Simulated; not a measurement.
# SnH₄: molecular dynamics (part 1 of 3)

The run: molecular dynamics of SnH₄. Method and program: RKS PBE/def2-SVP.

It belongs to a series of runs on one base structure; here: dynamics from the highest image of the converged band. Figures and captions count atoms from 1; the log counts them from 0 in places.

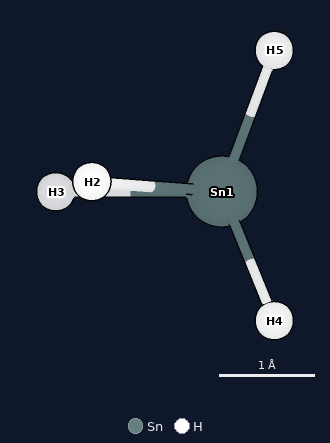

The structure as given in the input (ball-and-stick view, seen on its broad side; atoms are numbered from 1 in the order of the input). Sticks mark near contacts.

Key numbers:

```tsv
quantity	value
outcome	finished
mean temperature over the second half	2150 K
trajectory	200 steps, 100 fs
ensemble	nve
temperature in the input	100.0 K
time step	0.5 fs
potential energy (last step)	−5894.6323 eV
mean-field energy (last step)	−5894.6323 eV
largest force (length of the vector) (last step)	1.767 eV/Å
hardware	1 thread of AMD EPYC (Zen 5), 32 GiB of memory available, shared host
wall time	68 s
peak memory	0.11 GiB
```

Notes:

So short a trajectory is not equilibrated.

The input:
```yaml
crystal:
  periodic: [false, false, false]
  atoms:
    - { symbol: Sn, position_ang: [0.28457, 1.0e-06, -0.512386] }
    - { symbol: H, position_ang: [0.648504, 2.0e-06, 1.377418] }
    - { symbol: H, position_ang: [1.747269, -1.0e-06, 0.446631] }
    - { symbol: H, position_ang: [-0.630421, 1.426237, -0.153579] }
    - { symbol: H, position_ang: [-0.630422, -1.426239, -0.153582] }
basis:
  gaussian: { orbitals: def2-SVP }
hamiltonian:
  xc: pbe
md:
  timestep: 0.5
  n_steps: 200
  ensemble: nve
  temperature: 100.0
  initial_velocities: maxwell_boltzmann
  seed: 11639
```

Launch command:
```bash
dft run input.yaml --threads 1 --pin off --max-ram 2048MiB --backend cpu --events-out ev --progress --plain --runs-dir out
```

The program's output:
```
Engine: dft, x86_64-unknown-linux-gnu
Functional definition: PBE
  parameter kappa = 0.804
  parameter beta = 0.06672455060314922
  exchange = pbe_x(kappa = kappa, mu = beta*pi^2/3)
  correlation = pbe_c(beta = beta)
523 factors; their error is unknown
mean field evaluation 1: about -5892.3116 eV, gradient 1.3e1 eV
mean field evaluation 2: about -5890.7162 eV, gradient 2.1e1 eV
mean field evaluation 4: about -5893.0998 eV, gradient 1.5e0 eV
mean field evaluation 8: about -5893.1086 eV, gradient 2.2e-2 eV
mean field -5893.10859275 eV, -216.5677462912 hartree, gradient 1.7e-5 eV, S^2 0.000000; 0 other end points of the search recorded, 0 dependent functions left out
the calculation of the forces begins
reference -5893.10862659 eV, -216.5677475347 hartree; 13, 13 occupied and 33, 33 virtual orbitals, 523 factors
md step     0: t =     0.00 fs  T =   100.0 K  F+E_penalty+E_count = -5893.10859275 eV  E_kin = 0.038778 eV  conserved = -5893.06981475 eV  (24 SCF iters)
these checks for a lower state are left out or cut short: starts, cluster_reference, orbital_swaps, neighbouring_geometries, increment
523 factors; their error is unknown
mean field evaluation 16: about -5893.1115 eV, gradient 4.3e-1 eV
mean field -5893.10826165 eV, -216.5677341235 hartree, gradient 1.4e-5 eV, S^2 0.000000; 0 other end points of the search recorded, 0 dependent functions left out
the calculation of the forces begins
reference -5893.10829551 eV, -216.5677353677 hartree; 13, 13 occupied and 33, 33 virtual orbitals, 523 factors
md step     1: t =     0.50 fs  T =    99.2 K  F+E_penalty+E_count = -5893.10826165 eV  E_kin = 0.038449 eV  conserved = -5893.06981258 eV  (26 SCF iters)
[... from here on the SCF iterations and repeated set-up lines of each step are left out, up to the last step ...]
md step     2: t =     1.00 fs  T =    96.8 K  F+E_penalty+E_count = -5893.10733845 eV  E_kin = 0.037532 eV  conserved = -5893.06980602 eV  (26 SCF iters)
md step     3: t =     1.50 fs  T =    93.2 K  F+E_penalty+E_count = -5893.10592849 eV  E_kin = 0.036133 eV  conserved = -5893.06979572 eV  (26 SCF iters)
md step     4: t =     2.00 fs  T =    88.7 K  F+E_penalty+E_count = -5893.10419642 eV  E_kin = 0.034414 eV  conserved = -5893.06978278 eV  (27 SCF iters)
md step     5: t =     2.50 fs  T =    84.0 K  F+E_penalty+E_count = -5893.10234869 eV  E_kin = 0.032580 eV  conserved = -5893.06976860 eV  (26 SCF iters)
md step     6: t =     3.00 fs  T =    79.6 K  F+E_penalty+E_count = -5893.10061196 eV  E_kin = 0.030857 eV  conserved = -5893.06975461 eV  (26 SCF iters)
md step     7: t =     3.50 fs  T =    76.0 K  F+E_penalty+E_count = -5893.09921007 eV  E_kin = 0.029468 eV  conserved = -5893.06974220 eV  (27 SCF iters)
md step     8: t =     4.00 fs  T =    73.8 K  F+E_penalty+E_count = -5893.09834233 eV  E_kin = 0.028610 eV  conserved = -5893.06973248 eV  (20 SCF iters)
md step     9: t =     4.50 fs  T =    73.3 K  F+E_penalty+E_count = -5893.09816570 eV  E_kin = 0.028440 eV  conserved = -5893.06972618 eV  (20 SCF iters)
md step    10: t =     5.00 fs  T =    74.9 K  F+E_penalty+E_count = -5893.09878341 eV  E_kin = 0.029060 eV  conserved = -5893.06972366 eV  (21 SCF iters)
md step    11: t =     5.50 fs  T =    78.7 K  F+E_penalty+E_count = -5893.10024066 eV  E_kin = 0.030516 eV  conserved = -5893.06972445 eV  (22 SCF iters)
md step    12: t =     6.00 fs  T =    84.6 K  F+E_penalty+E_count = -5893.10252935 eV  E_kin = 0.032801 eV  conserved = -5893.06972793 eV  (28 SCF iters)
md step    13: t =     6.50 fs  T =    92.5 K  F+E_penalty+E_count = -5893.10559902 eV  E_kin = 0.035866 eV  conserved = -5893.06973309 eV  (28 SCF iters)
md step    14: t =     7.00 fs  T =   102.2 K  F+E_penalty+E_count = -5893.10937374 eV  E_kin = 0.039635 eV  conserved = -5893.06973857 eV  (28 SCF iters)
md step    15: t =     7.50 fs  T =   113.5 K  F+E_penalty+E_count = -5893.11377259 eV  E_kin = 0.044029 eV  conserved = -5893.06974312 eV  (27 SCF iters)
md step    16: t =     8.00 fs  T =   126.3 K  F+E_penalty+E_count = -5893.11873031 eV  E_kin = 0.048985 eV  conserved = -5893.06974555 eV  (27 SCF iters)
md step    17: t =     8.50 fs  T =   140.5 K  F+E_penalty+E_count = -5893.12421644 eV  E_kin = 0.054471 eV  conserved = -5893.06974494 eV  (28 SCF iters)
md step    18: t =     9.00 fs  T =   156.0 K  F+E_penalty+E_count = -5893.13025040 eV  E_kin = 0.060510 eV  conserved = -5893.06974068 eV  (25 SCF iters)
md step    19: t =     9.50 fs  T =   173.2 K  F+E_penalty+E_count = -5893.13691133 eV  E_kin = 0.067179 eV  conserved = -5893.06973260 eV  (25 SCF iters)
md step    20: t =    10.00 fs  T =   192.4 K  F+E_penalty+E_count = -5893.14434139 eV  E_kin = 0.074620 eV  conserved = -5893.06972091 eV  (26 SCF iters)
md step    21: t =    10.50 fs  T =   214.1 K  F+E_penalty+E_count = -5893.15274273 eV  E_kin = 0.083037 eV  conserved = -5893.06970622 eV  (25 SCF iters)
md step    22: t =    11.00 fs  T =   239.0 K  F+E_penalty+E_count = -5893.16236822 eV  E_kin = 0.092679 eV  conserved = -5893.06968946 eV  (26 SCF iters)
md step    23: t =    11.50 fs  T =   267.8 K  F+E_penalty+E_count = -5893.17350721 eV  E_kin = 0.103835 eV  conserved = -5893.06967177 eV  (26 SCF iters)
md step    24: t =    12.00 fs  T =   301.2 K  F+E_penalty+E_count = -5893.18646751 eV  E_kin = 0.116813 eV  conserved = -5893.06965442 eV  (25 SCF iters)
md step    25: t =    12.50 fs  T =   340.2 K  F+E_penalty+E_count = -5893.20155568 eV  E_kin = 0.131917 eV  conserved = -5893.06963867 eV  (26 SCF iters)
md step    26: t =    13.00 fs  T =   385.4 K  F+E_penalty+E_count = -5893.21905757 eV  E_kin = 0.149432 eV  conserved = -5893.06962558 eV  (25 SCF iters)
md step    27: t =    13.50 fs  T =   437.4 K  F+E_penalty+E_count = -5893.23922128 eV  E_kin = 0.169605 eV  conserved = -5893.06961603 eV  (26 SCF iters)
md step    28: t =    14.00 fs  T =   496.8 K  F+E_penalty+E_count = -5893.26224425 eV  E_kin = 0.192634 eV  conserved = -5893.06961044 eV  (26 SCF iters)
md step    29: t =    14.50 fs  T =   563.9 K  F+E_penalty+E_count = -5893.28826624 eV  E_kin = 0.218657 eV  conserved = -5893.06960889 eV  (26 SCF iters)
md step    30: t =    15.00 fs  T =   638.9 K  F+E_penalty+E_count = -5893.31736846 eV  E_kin = 0.247757 eV  conserved = -5893.06961102 eV  (26 SCF iters)
md step    31: t =    15.50 fs  T =   722.0 K  F+E_penalty+E_count = -5893.34957899 eV  E_kin = 0.279963 eV  conserved = -5893.06961617 eV  (26 SCF iters)
md step    32: t =    16.00 fs  T =   813.0 K  F+E_penalty+E_count = -5893.38488331 eV  E_kin = 0.315260 eV  conserved = -5893.06962346 eV  (26 SCF iters)
md step    33: t =    16.50 fs  T =   911.9 K  F+E_penalty+E_count = -5893.42323811 eV  E_kin = 0.353606 eV  conserved = -5893.06963194 eV  (26 SCF iters)
md step    34: t =    17.00 fs  T =  1018.5 K  F+E_penalty+E_count = -5893.46458659 eV  E_kin = 0.394946 eV  conserved = -5893.06964066 eV  (24 SCF iters)
md step    35: t =    17.50 fs  T =  1132.7 K  F+E_penalty+E_count = -5893.50887321 eV  E_kin = 0.439224 eV  conserved = -5893.06964884 eV  (25 SCF iters)
md step    36: t =    18.00 fs  T =  1254.3 K  F+E_penalty+E_count = -5893.55605588 eV  E_kin = 0.486400 eV  conserved = -5893.06965601 eV  (25 SCF iters)
md step    37: t =    18.50 fs  T =  1383.4 K  F+E_penalty+E_count = -5893.60611309 eV  E_kin = 0.536451 eV  conserved = -5893.06966227 eV  (25 SCF iters)
md step    38: t =    19.00 fs  T =  1519.9 K  F+E_penalty+E_count = -5893.65904298 eV  E_kin = 0.589375 eV  conserved = -5893.06966837 eV  (23 SCF iters)
md step    39: t =    19.50 fs  T =  1663.8 K  F+E_penalty+E_count = -5893.71485267 eV  E_kin = 0.645177 eV  conserved = -5893.06967582 eV  (24 SCF iters)
md step    40: t =    20.00 fs  T =  1815.1 K  F+E_penalty+E_count = -5893.77353826 eV  E_kin = 0.703852 eV  conserved = -5893.06968644 eV  (23 SCF iters)
md step    41: t =    20.50 fs  T =  1973.7 K  F+E_penalty+E_count = -5893.83505869 eV  E_kin = 0.765356 eV  conserved = -5893.06970235 eV  (23 SCF iters)
md step    42: t =    21.00 fs  T =  2139.3 K  F+E_penalty+E_count = -5893.89930512 eV  E_kin = 0.829579 eV  conserved = -5893.06972591 eV  (23 SCF iters)
md step    43: t =    21.50 fs  T =  2311.4 K  F+E_penalty+E_count = -5893.96606772 eV  E_kin = 0.896308 eV  conserved = -5893.06975940 eV  (23 SCF iters)
md step    44: t =    22.00 fs  T =  2489.0 K  F+E_penalty+E_count = -5894.03500424 eV  E_kin = 0.965200 eV  conserved = -5893.06980460 eV  (23 SCF iters)
md step    45: t =    22.50 fs  T =  2671.0 K  F+E_penalty+E_count = -5894.10561533 eV  E_kin = 1.035753 eV  conserved = -5893.06986234 eV  (23 SCF iters)
md step    46: t =    23.00 fs  T =  2855.5 K  F+E_penalty+E_count = -5894.17723147 eV  E_kin = 1.107298 eV  conserved = -5893.06993321 eV  (23 SCF iters)
md step    47: t =    23.50 fs  T =  3040.4 K  F+E_penalty+E_count = -5894.24901064 eV  E_kin = 1.178995 eV  conserved = -5893.07001604 eV  (23 SCF iters)
md step    48: t =    24.00 fs  T =  3223.1 K  F+E_penalty+E_count = -5894.31995354 eV  E_kin = 1.249845 eV  conserved = -5893.07010885 eV  (23 SCF iters)
md step    49: t =    24.50 fs  T =  3400.7 K  F+E_penalty+E_count = -5894.38893194 eV  E_kin = 1.318723 eV  conserved = -5893.07020863 eV  (23 SCF iters)
md step    50: t =    25.00 fs  T =  3570.1 K  F+E_penalty+E_count = -5894.45473176 eV  E_kin = 1.384421 eV  conserved = -5893.07031093 eV  (23 SCF iters)
md step    51: t =    25.50 fs  T =  3728.1 K  F+E_penalty+E_count = -5894.51611227 eV  E_kin = 1.445701 eV  conserved = -5893.07041098 eV  (23 SCF iters)
md step    52: t =    26.00 fs  T =  3871.7 K  F+E_penalty+E_count = -5894.57186807 eV  E_kin = 1.501363 eV  conserved = -5893.07050547 eV  (23 SCF iters)
md step    53: t =    26.50 fs  T =  3997.9 K  F+E_penalty+E_count = -5894.62087797 eV  E_kin = 1.550287 eV  conserved = -5893.07059097 eV  (23 SCF iters)
md step    54: t =    27.00 fs  T =  4104.1 K  F+E_penalty+E_count = -5894.66215164 eV  E_kin = 1.591488 eV  conserved = -5893.07066400 eV  (23 SCF iters)
md step    55: t =    27.50 fs  T =  4188.3 K  F+E_penalty+E_count = -5894.69487187 eV  E_kin = 1.624148 eV  conserved = -5893.07072341 eV  (22 SCF iters)
md step    56: t =    28.00 fs  T =  4248.9 K  F+E_penalty+E_count = -5894.71841272 eV  E_kin = 1.647644 eV  conserved = -5893.07076896 eV  (23 SCF iters)
md step    57: t =    28.50 fs  T =  4284.8 K  F+E_penalty+E_count = -5894.73234595 eV  E_kin = 1.661546 eV  conserved = -5893.07079951 eV  (23 SCF iters)
md step    58: t =    29.00 fs  T =  4295.3 K  F+E_penalty+E_count = -5894.73644747 eV  E_kin = 1.665632 eV  conserved = -5893.07081575 eV  (23 SCF iters)
md step    59: t =    29.50 fs  T =  4280.4 K  F+E_penalty+E_count = -5894.73068600 eV  E_kin = 1.659866 eV  conserved = -5893.07081959 eV  (23 SCF iters)
md step    60: t =    30.00 fs  T =  4240.5 K  F+E_penalty+E_count = -5894.71520245 eV  E_kin = 1.644391 eV  conserved = -5893.07081162 eV  (23 SCF iters)
md step    61: t =    30.50 fs  T =  4176.3 K  F+E_penalty+E_count = -5894.69029304 eV  E_kin = 1.619499 eV  conserved = -5893.07079366 eV  (23 SCF iters)
md step    62: t =    31.00 fs  T =  4089.0 K  F+E_penalty+E_count = -5894.65638247 eV  E_kin = 1.585615 eV  conserved = -5893.07076746 eV  (23 SCF iters)
md step    63: t =    31.50 fs  T =  3979.7 K  F+E_penalty+E_count = -5894.61399934 eV  E_kin = 1.543265 eV  conserved = -5893.07073417 eV  (23 SCF iters)
md step    64: t =    32.00 fs  T =  3850.3 K  F+E_penalty+E_count = -5894.56375468 eV  E_kin = 1.493059 eV  conserved = -5893.07069605 eV  (23 SCF iters)
md step    65: t =    32.50 fs  T =  3702.2 K  F+E_penalty+E_count = -5894.50631074 eV  E_kin = 1.435656 eV  conserved = -5893.07065511 eV  (23 SCF iters)
md step    66: t =    33.00 fs  T =  3537.4 K  F+E_penalty+E_count = -5894.44235164 eV  E_kin = 1.371739 eV  conserved = -5893.07061303 eV  (24 SCF iters)
md step    67: t =    33.50 fs  T =  3357.5 K  F+E_penalty+E_count = -5894.37255932 eV  E_kin = 1.301988 eV  conserved = -5893.07057101 eV  (24 SCF iters)
md step    68: t =    34.00 fs  T =  3164.3 K  F+E_penalty+E_count = -5894.29759835 eV  E_kin = 1.227069 eV  conserved = -5893.07052926 eV  (24 SCF iters)
md step    69: t =    34.50 fs  T =  2959.5 K  F+E_penalty+E_count = -5894.21811303 eV  E_kin = 1.147626 eV  conserved = -5893.07048750 eV  (24 SCF iters)
md step    70: t =    35.00 fs  T =  2744.6 K  F+E_penalty+E_count = -5894.13473502 eV  E_kin = 1.064290 eV  conserved = -5893.07044485 eV  (24 SCF iters)
md step    71: t =    35.50 fs  T =  2521.3 K  F+E_penalty+E_count = -5894.04810452 eV  E_kin = 0.977705 eV  conserved = -5893.07039925 eV  (24 SCF iters)
md step    72: t =    36.00 fs  T =  2291.4 K  F+E_penalty+E_count = -5893.95890500 eV  E_kin = 0.888556 eV  conserved = -5893.07034860 eV  (24 SCF iters)
md step    73: t =    36.50 fs  T =  2056.9 K  F+E_penalty+E_count = -5893.86790511 eV  E_kin = 0.797616 eV  conserved = -5893.07028906 eV  (24 SCF iters)
md step    74: t =    37.00 fs  T =  1820.1 K  F+E_penalty+E_count = -5893.77601571 eV  E_kin = 0.705799 eV  conserved = -5893.07021719 eV  (24 SCF iters)
md step    75: t =    37.50 fs  T =  1583.9 K  F+E_penalty+E_count = -5893.68434770 eV  E_kin = 0.614217 eV  conserved = -5893.07013034 eV  (24 SCF iters)
md step    76: t =    38.00 fs  T =  1351.9 K  F+E_penalty+E_count = -5893.59425902 eV  E_kin = 0.524232 eV  conserved = -5893.07002688 eV  (24 SCF iters)
md step    77: t =    38.50 fs  T =  1128.2 K  F+E_penalty+E_count = -5893.50738357 eV  E_kin = 0.437477 eV  conserved = -5893.06990631 eV  (24 SCF iters)
md step    78: t =    39.00 fs  T =   917.7 K  F+E_penalty+E_count = -5893.42563682 eV  E_kin = 0.355866 eV  conserved = -5893.06977056 eV  (23 SCF iters)
md step    79: t =    39.50 fs  T =   726.1 K  F+E_penalty+E_count = -5893.35118491 eV  E_kin = 0.281561 eV  conserved = -5893.06962344 eV  (24 SCF iters)
md step    80: t =    40.00 fs  T =   559.3 K  F+E_penalty+E_count = -5893.28637552 eV  E_kin = 0.216903 eV  conserved = -5893.06947246 eV  (24 SCF iters)
md step    81: t =    40.50 fs  T =   423.7 K  F+E_penalty+E_count = -5893.23362260 eV  E_kin = 0.164296 eV  conserved = -5893.06932689 eV  (24 SCF iters)
md step    82: t =    41.00 fs  T =   325.1 K  F+E_penalty+E_count = -5893.19525398 eV  E_kin = 0.126056 eV  conserved = -5893.06919813 eV  (24 SCF iters)
md step    83: t =    41.50 fs  T =   268.8 K  F+E_penalty+E_count = -5893.17332802 eV  E_kin = 0.104230 eV  conserved = -5893.06909840 eV  (24 SCF iters)
md step    84: t =    42.00 fs  T =   258.9 K  F+E_penalty+E_count = -5893.16943888 eV  E_kin = 0.100400 eV  conserved = -5893.06903914 eV  (25 SCF iters)
md step    85: t =    42.50 fs  T =   297.9 K  F+E_penalty+E_count = -5893.18453590 eV  E_kin = 0.115507 eV  conserved = -5893.06902918 eV  (24 SCF iters)
md step    86: t =    43.00 fs  T =   386.1 K  F+E_penalty+E_count = -5893.21878484 eV  E_kin = 0.149712 eV  conserved = -5893.06907321 eV  (24 SCF iters)
md step    87: t =    43.50 fs  T =   521.8 K  F+E_penalty+E_count = -5893.27149531 eV  E_kin = 0.202324 eV  conserved = -5893.06917089 eV  (24 SCF iters)
md step    88: t =    44.00 fs  T =   700.9 K  F+E_penalty+E_count = -5893.34112870 eV  E_kin = 0.271812 eV  conserved = -5893.06931651 eV  (23 SCF iters)
md step    89: t =    44.50 fs  T =   917.8 K  F+E_penalty+E_count = -5893.42539111 eV  E_kin = 0.355892 eV  conserved = -5893.06949929 eV  (24 SCF iters)
md step    90: t =    45.00 fs  T =  1164.8 K  F+E_penalty+E_count = -5893.52140264 eV  E_kin = 0.451697 eV  conserved = -5893.06970555 eV  (24 SCF iters)
md step    91: t =    45.50 fs  T =  1433.8 K  F+E_penalty+E_count = -5893.62591316 eV  E_kin = 0.555992 eV  conserved = -5893.06992153 eV  (24 SCF iters)
md step    92: t =    46.00 fs  T =  1715.9 K  F+E_penalty+E_count = -5893.73552850 eV  E_kin = 0.665395 eV  conserved = -5893.07013307 eV  (24 SCF iters)
md step    93: t =    46.50 fs  T =  2002.7 K  F+E_penalty+E_count = -5893.84693267 eV  E_kin = 0.776604 eV  conserved = -5893.07032834 eV  (24 SCF iters)
md step    94: t =    47.00 fs  T =  2286.3 K  F+E_penalty+E_count = -5893.95707527 eV  E_kin = 0.886576 eV  conserved = -5893.07049931 eV  (24 SCF iters)
md step    95: t =    47.50 fs  T =  2559.9 K  F+E_penalty+E_count = -5894.06330326 eV  E_kin = 0.992662 eV  conserved = -5893.07064101 eV  (24 SCF iters)
md step    96: t =    48.00 fs  T =  2817.8 K  F+E_penalty+E_count = -5894.16344229 eV  E_kin = 1.092691 eV  conserved = -5893.07075150 eV  (24 SCF iters)
md step    97: t =    48.50 fs  T =  3055.8 K  F+E_penalty+E_count = -5894.25582712 eV  E_kin = 1.184996 eV  conserved = -5893.07083121 eV  (24 SCF iters)
md step    98: t =    49.00 fs  T =  3270.9 K  F+E_penalty+E_count = -5894.33929033 eV  E_kin = 1.268408 eV  conserved = -5893.07088278 eV  (22 SCF iters)
md step    99: t =    49.50 fs  T =  3461.3 K  F+E_penalty+E_count = -5894.41312104 eV  E_kin = 1.342212 eV  conserved = -5893.07090931 eV  (23 SCF iters)
md step   100: t =    50.00 fs  T =  3626.0 K  F+E_penalty+E_count = -5894.47700763 eV  E_kin = 1.406092 eV  conserved = -5893.07091521 eV  (24 SCF iters)
md step   101: t =    50.50 fs  T =  3765.2 K  F+E_penalty+E_count = -5894.53096635 eV  E_kin = 1.460061 eV  conserved = -5893.07090535 eV  (24 SCF iters)
md step   102: t =    51.00 fs  T =  3879.5 K  F+E_penalty+E_count = -5894.57526196 eV  E_kin = 1.504378 eV  conserved = -5893.07088394 eV  (24 SCF iters)
md step   103: t =    51.50 fs  T =  3970.0 K  F+E_penalty+E_count = -5894.61033489 eV  E_kin = 1.539480 eV  conserved = -5893.07085440 eV  (24 SCF iters)
md step   104: t =    52.00 fs  T =  4038.2 K  F+E_penalty+E_count = -5894.63674202 eV  E_kin = 1.565922 eV  conserved = -5893.07081968 eV  (23 SCF iters)
md step   105: t =    52.50 fs  T =  4085.6 K  F+E_penalty+E_count = -5894.65510561 eV  E_kin = 1.584323 eV  conserved = -5893.07078227 eV  (23 SCF iters)
md step   106: t =    53.00 fs  T =  4114.0 K  F+E_penalty+E_count = -5894.66606707 eV  E_kin = 1.595322 eV  conserved = -5893.07074495 eV  (22 SCF iters)
```
